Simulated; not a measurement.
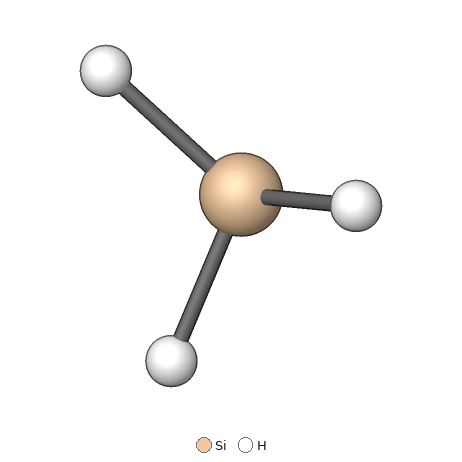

Charge 0, doublet. Sticks follow a distance rule. Harmonic vibrations computed with UKS PBE0-D4/def2-TZVP at a stationary point of the same level.

Q: How many imaginary frequencies does it have?

A: A minimum: no imaginary frequency, and the lowest mode lies at 747 cm⁻¹.

Q: List the wavenumbers.

A: 6 modes: 747, 927, 927, 2203, 2242, 2242 cm⁻¹.

Cost: the PBE0-D4/def2-TZVP vibrational analysis behind this (4 atoms in its input) took 2.4 s of wall time on 4 threads of AMD EPYC 7R13. The host was shared, so the time is rough. The program was a development build.
